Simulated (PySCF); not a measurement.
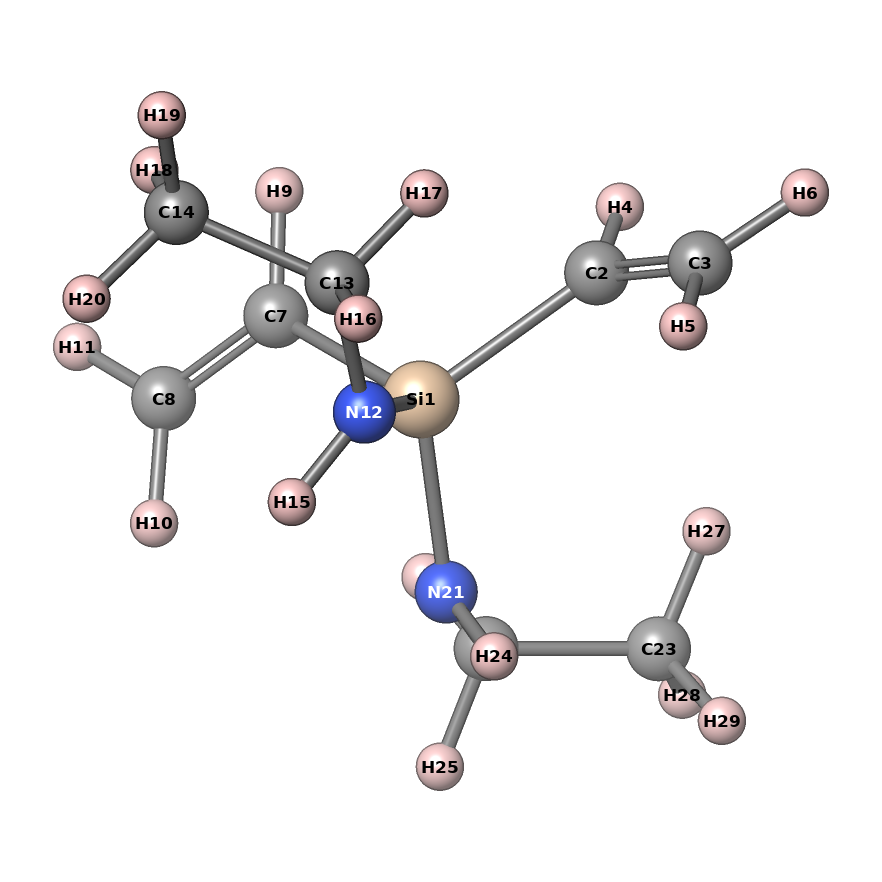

Si1 lies behind N12. The molecule seen a little off the N12–Si1 bond, N12 in front. Distant atoms are faded towards the background colour. The computed structure is the end point of a PBE0-D3(BJ)/def2-SVP optimisation. No frequency run is at hand to confirm it as a minimum.

What is the torsion angle C13–N12–Si1–N21? The sign is positive where the front bond must turn clockwise to cover the back bond.

Answer. 176°, antiperiplanar (anti).

Run time: the PBE0-D3(BJ)/def2-SVP geometry optimisation behind this (29 atoms in its input) took 3.5 min (wall time) on 2 threads of Intel Xeon at 2.6 GHz, with a peak memory of 1.8 GiB. The host was shared with other jobs.
